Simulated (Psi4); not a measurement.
**Run report: BH2F, single-point calculation**

BH2F, SMILES BF, computed with CAM-B3LYP/cc-pVDZ, RKS (Psi4 1.11).

The geometry comes from this level: PBE0-D4/def2-TZVP.

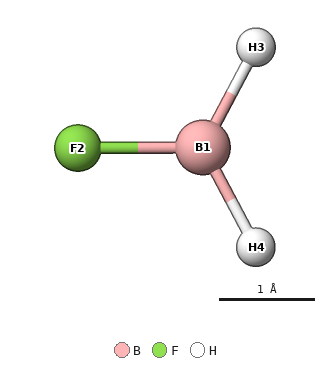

Figure 1. The structure as given in the input (ball-and-stick view, seen on its broad side; atoms are numbered from 1 in the order of the input). Bond lengths as drawn: B–F 1.32 Å and B–H 1.20 Å.

Input file (run.py)
```python
import psi4

psi4.set_memory('1600 MB')
psi4.set_num_threads(1)
psi4.set_output_file('bfh2.out', False)

m = psi4.geometry("""
0 1
B     -0.027300    -0.004000    -0.030800
F      1.061200    -0.296700     0.649900
H     -1.012500    -0.649100     0.186200
H      0.034200     0.889600    -0.825600
symmetry c1
""")

psi4.set_options({
    'reference': 'rks',
    'puream': True,
    'scf_type': 'df',
    'dft_radial_points': 99,
    'dft_spherical_points': 590,
    'df_basis_scf': 'def2-universal-jkfit',
})

result, w = psi4.energy("cam-b3lyp/cc-pVDZ", molecule=m, return_wfn=True)
print(f'total energy {result:.8f} hartree = {result * 27.211386:.5f} eV')
```

Launched with:
```bash
python run.py
```

Output
```
Psi4 1.11 release

   => Loading Basis Set <=

    Name: CC-PVDZ
    Role: ORBITAL
    Keyword: BASIS

         ---------------------------------------------------------
                                   SCF
                              RKS Reference
                        1 Threads,   1525 MiB Core
         ---------------------------------------------------------

  ==> Geometry <==

    Molecular point group: c1
    Full point group: C1

    Geometry (in Angstrom), charge = 0, multiplicity = 1:

       Center              X                  Y                   Z               Mass
    ------------   -----------------  -----------------  -----------------  -----------------
         B           -0.616700893711     0.165828580121    -0.385652607162    11.009305360000
         F            0.471799106289    -0.126871419879     0.295047392838    18.998403162730
         H           -1.601900893711    -0.479271419879    -0.168652607162     1.007825032230
         H           -0.555200893711     1.059428580121    -1.180452607162     1.007825032230

  Running in c1 symmetry.

  Rotational constants: A =      7.45578  B =      1.07051  C =      0.93610 [cm^-1]
  Rotational constants: A = 223518.73916  B =  32093.00117  C =  28063.60596 [MHz]
  Nuclear repulsion =   27.175758468175218

  Charge       = 0
  Multiplicity = 1
  Electrons    = 16
  Nalpha       = 8
  Nbeta        = 8

  ==> Algorithm <==

  SCF Algorithm Type is DF.
  DIIS enabled.
  MOM disabled.
  Fractional occupation disabled.
  Guess Type is SAD.
  Energy threshold   = 1.00e-06
  Density threshold  = 1.00e-06
  Integral threshold = 1.00e-12

  ==> Primary Basis <==

  Basis Set: CC-PVDZ
    Blend: CC-PVDZ
    Number of shells: 18
    Number of basis functions: 38
    Number of Cartesian functions: 40
    Spherical Harmonics?: true
    Max angular momentum: 2

  ==> DFT Potential <==

   => LibXC <=

    Version 7.1.2

   => Composite Functional: CAM-B3LYP <=

    CAM-B3LYP Hyb-GGA Exchange-Correlation Functional

    Deriv               =              1
    GGA                 =           TRUE
    Meta                =          FALSE

    Exchange Hybrid     =           TRUE
    MP2 Hybrid          =          FALSE

   => Exchange Functionals <=

    0.3500         Becke 88 [omega = 0.3300]
    0.4600   Short-range recipe for B88 functional - erf [omega = 0.3300]

   => Exact (HF) Exchange <=

    0.4600            HF,LR [omega = 0.3300]
    0.1900               HF

   => Correlation Functionals <=

    0.1900   Vosko, Wilk & Nusair (VWN5)
    0.8100   Lee, Yang & Parr

   => LibXC Density Thresholds  <==

    XC_HYB_GGA_XC_CAM_B3LYP:  1.00E-14

   => Molecular Quadrature <=

    Radial Scheme          =       TREUTLER
    Pruning Scheme         =           NONE
    Nuclear Scheme         =       TREUTLER

    Blocking Scheme        =         OCTREE
    BS radius alpha        =              1
    Pruning alpha          =              1
    Radial Points          =             99
    Spherical Points       =            590
    Total Points           =         225068
    Total Blocks           =           1662
    Max Points             =            256
    Max Functions          =             38
    Weights Tolerance      =       1.00E-15

   => Loading Basis Set <=

    Name: DEF2-UNIVERSAL-JKFIT
    Role: JKFIT
    Keyword: DF_BASIS_SCF

  ==> Integral Setup <==

  DFHelper Memory: AOs need 0.007 GiB; user supplied 0.882 GiB.
  SCF_SUBTYPE=INCORE selected. In-core MEM_DF algorithm will be used.
  Using in-core AOs.

  ==> MemDFJK: Density-Fitted J/K Matrices <==

    J tasked:                   Yes
    K tasked:                   Yes
    wK tasked:                  Yes
    Omega:                3.300E-01
    Memory [MiB]:               903
    Algorithm:                 Core
    Schwarz Cutoff:           1E-12
    Mask sparsity (%):       0.0000
    Fitting Condition:        1E-10

   => Auxiliary Basis Set <=

  Basis Set: DEF2-UNIVERSAL-JKFIT
    Blend: DEF2-UNIVERSAL-JKFIT
    Number of shells: 62
    Number of basis functions: 188
    Number of Cartesian functions: 222
    Spherical Harmonics?: true
    Max angular momentum: 4

  Cached 100.0% of DFT collocation blocks in 0.235 [GiB].

  Minimum eigenvalue in the overlap matrix is 2.0210063430E-02.
  Reciprocal condition number of the overlap matrix is 5.3646954163E-03.
    Using symmetric orthogonalization.

  ==> Pre-Iterations <==

  SCF Guess: Superposition of Atomic Densities via on-the-fly atomic UHF (no occupation information).

   -------------------------
    Irrep   Nso     Nmo
   -------------------------
     A         38      38
   -------------------------
    Total      38      38
   -------------------------

  ==> Iterations <==

                           Total Energy        Delta E     RMS |[F,P]|

   @DF-RKS iter SAD:  -125.27091133855556   -1.25271e+02   0.00000e+00
   @DF-RKS iter   1:  -125.85575015360605   -5.84839e-01   7.06479e-03 DIIS/ADIIS
   @DF-RKS iter   2:  -125.85121016130157    4.53999e-03   8.31138e-03 DIIS/ADIIS
   @DF-RKS iter   3:  -125.88052549677106   -2.93153e-02   6.25034e-04 DIIS/ADIIS
   @DF-RKS iter   4:  -125.88078460896836   -2.59112e-04   9.39049e-05 DIIS
   @DF-RKS iter   5:  -125.88079043455907   -5.82559e-06   1.32304e-05 DIIS
   @DF-RKS iter   6:  -125.88079057345382   -1.38895e-07   1.22445e-06 DIIS
   @DF-RKS iter   7:  -125.88079057578847   -2.33464e-09   2.25058e-07 DIIS
  Energy and wave function converged.

  ==> Post-Iterations <==

   Electrons on quadrature grid:
      Ntotal   =   15.9999998736 ; deviation = -1.264e-07

    Orbital Energies [Eh]
    ---------------------

    Doubly Occupied:

       1A    -24.790865     2A     -6.899576     3A     -1.305644
       4A     -0.641076     5A     -0.553283     6A     -0.534209
       7A     -0.519320     8A     -0.391480

    Virtual:

       9A      0.007946    10A      0.149163    11A      0.176849
      12A      0.256636    13A      0.283823    14A      0.343495
      15A      0.356168    16A      0.516392    17A      0.661049
      18A      0.676992    19A      0.696715    20A      0.844001
      21A      0.964234    22A      1.111181    23A      1.189455
      24A      1.320276    25A      1.387296    26A      1.431745
      27A      1.617469    28A      1.750186    29A      1.772196
      30A      1.998803    31A      2.148523    32A      2.314896
      33A      2.417249    34A      3.645212    35A      3.678346
      36A      3.786787    37A      3.970905    38A      4.100547

    Final Occupation by Irrep:
              A
    DOCC [     8 ]
    NA   [     8 ]
    NB   [     8 ]

  @DF-RKS Final Energy:  -125.88079057578847

   => Energetics <=

    Nuclear Repulsion Energy =             27.1757584681752178
    One-Electron Energy =                -227.1895167364576764
    Two-Electron Energy =                  85.3061416732039675
    DFT Exchange-Correlation Energy =     -11.1731739807099721
    Empirical Dispersion Energy =           0.0000000000000000
    VV10 Nonlocal Energy =                  0.0000000000000000
    Total Energy =                       -125.8807905757884669

Computation Completed

Properties will be evaluated at   0.000000,   0.000000,   0.000000 [a0]

Properties computed using the SCF density matrix

 Multipole Moments:

 ------------------------------------------------------------------------------------
     Multipole            Electronic (a.u.)      Nuclear  (a.u.)        Total (a.u.)
 ------------------------------------------------------------------------------------

 L = 1.  Multiply by 2.5417464519 to convert [e a0] to [Debye]
 Dipole X            :          1.6788321           -1.8791707           -0.2003386
 Dipole Y            :         -0.4516166            0.5054210            0.0538044
 Dipole Z            :          1.0500945           -1.1752995           -0.1252050
 Magnitude           :                                                    0.2422948

 ------------------------------------------------------------------------------------

	total time  =          3 seconds =       0.05 minutes
```

Standard output
```
total energy -125.88079058 hartree = -3425.39078 eV
```

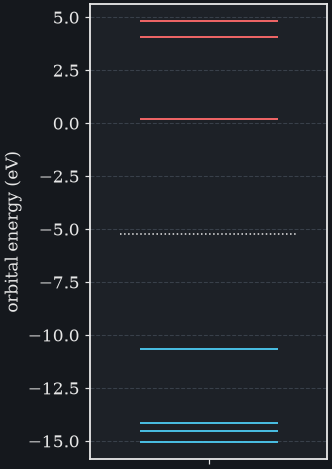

Figure 2. Orbital energies near the frontier; the dotted line parts filled from empty levels, and levels within 0.02 eV of each other stand side by side. Highest filled −10.65 eV, lowest empty 0.22 eV, 10.87 eV apart.

Summary

| quantity | value |
| --- | --- |
| outcome | converged |
| total energy | −125.880791 hartree |
| basis functions | 38 |
| HOMO | −10.65 eV |
| LUMO | 0.22 eV |
| dipole moment | 0.62 D |
| hardware | 1 thread of AMD EPYC (Zen 5), 16 GiB of memory available, shared host |
| wall time | 3.6 s |
| peak memory | 0.48 GiB |
